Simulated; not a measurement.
The calculation's input:

```
crystal:
  periodic: [false, false, false]
  atoms:
    - {symbol: C, position_ang: [0.481416, 0.677334, -0.329389]}
    - {symbol: Al, position_ang: [0.267396, -0.585367, 1.140953]}
    - {symbol: O, position_ang: [-1.123662, 0.360277, 1.685731]}
    - {symbol: Si, position_ang: [-1.076448, 1.538570, 0.469160]}
    - {symbol: H, position_ang: [1.381626, 1.313031, -0.355708]}
    - {symbol: H, position_ang: [0.323580, 0.325674, -1.362043]}
    - {symbol: H, position_ang: [0.814762, -1.891730, 1.844097]}
basis:
  gaussian: {orbitals: def2-TZVPD}
total_charge: 0
hamiltonian: {xc: pbe0}
output: {forces: true, orbitals: {seedname: orbitals}}
```

Command:

```sh
dft run input.yaml --threads 2 --pin off --max-ram 4350MiB --events-out events.jsonl --progress --plain --runs-dir runs
```

Geometry: PBE0-D3(BJ)/pcseg-1.

These are results of an electronic-structure code, isolated molecule in a Gaussian basis; Kohn-Sham density functional theory, functional PBE0, not measurements.

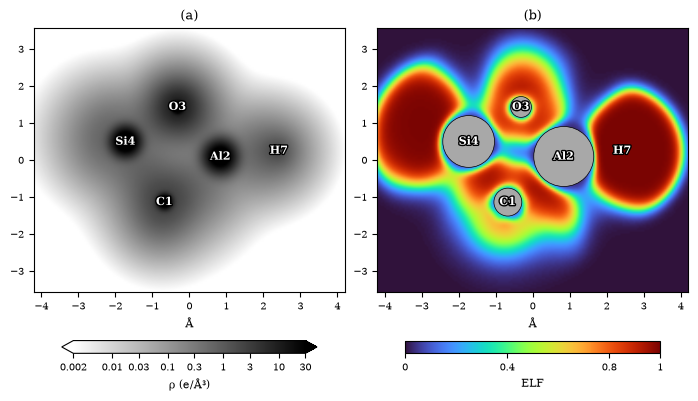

CH3AlOSi. (a) electron density; (b) electron localisation function on the plane of atoms C1, Al2 and H7. Grey discs cover the atomic cores in the ELF map.

Interpret the plot.

Answer.
- The section cuts through C, Al, O, Si and H sites.
- Si–O (1.69 Å): the density is about 1.1 e/Å³ at the midpoint; the ELF peaks at about 0.85 between the atoms; a polar covalent bond.
- Al–O (1.77 Å): the density is about 0.8 e/Å³ at the midpoint; the ELF peaks at about 0.85 in the valence shell of O, 0.6 Å from its nucleus, and is about 0.55 at the midpoint.
- C–Al (1.95 Å): the density is about 0.69 e/Å³ at the midpoint; the ELF peaks at about 0.90 between the atoms: a shared but strongly polarised pair.
- C–Si (1.95 Å): ρ at the midpoint is about 0.84 e/Å³; the ELF peaks at about 0.95 between the atoms; a shared electron pair.
- Al–Si (2.60 Å): ρ at the midpoint is about 0.39 e/Å³, with its minimum of 0.34 e/Å³ about 0.9 Å from Al; the ELF is about 0.20 at the midpoint.
- The ELF also peaks beside Si4 and O3, away from the bonds: lone-pair regions.

The run behind this (7 atoms in its input) took 6 s (wall time) on 2 threads of Arm Neoverse V1. The host was shared with other jobs. The program was a development build.
